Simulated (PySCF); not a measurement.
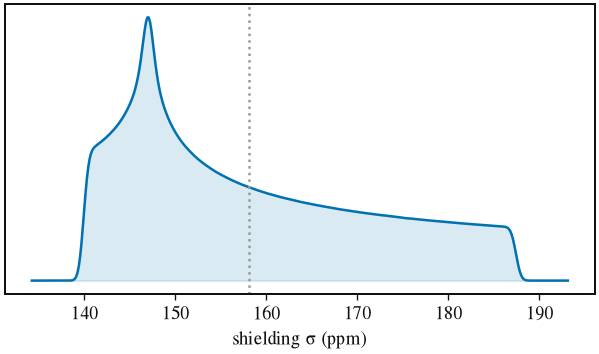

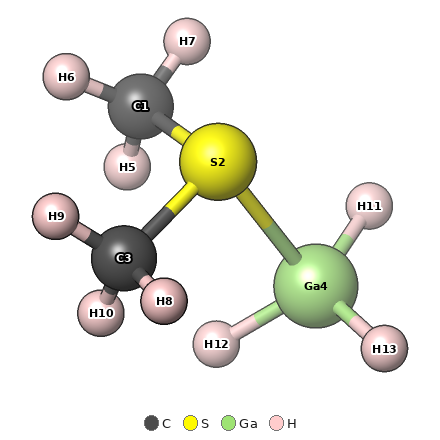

Static powder pattern (¹³C) from GIAO shielding tensors of C₂H₉GaS, SMILES C[S+](C)[GaH3-], singlet, PBE0/pcSseg-1, PySCF, at a GFN2-xTB geometry (no frequency check); absolute shielding, one fixed geometry of the isolated molecule without any motion, no dipolar terms. The dotted line is the isotropic value; skew is 3(σiso − σ22)/span.

> The pattern belongs to C3. Give the principal values, span and skew.

C3: σ11, σ22, σ33 = 140, 147, 187 ppm, isotropic 158, span 47 ppm, skew 0.70.

Caveats: the tight-binding geometry is rougher than a DFT one and adds to the error; relativity, spin-orbit coupling included, is left out, which matters for Ga nuclei and their neighbours.

Cost: the PBE0/pcSseg-1 NMR shielding run behind this (13 atoms in its input) took 14 s of wall time on one thread of Arm Neoverse V1, with a peak memory of 0.67 GiB. The host was shared with other jobs.
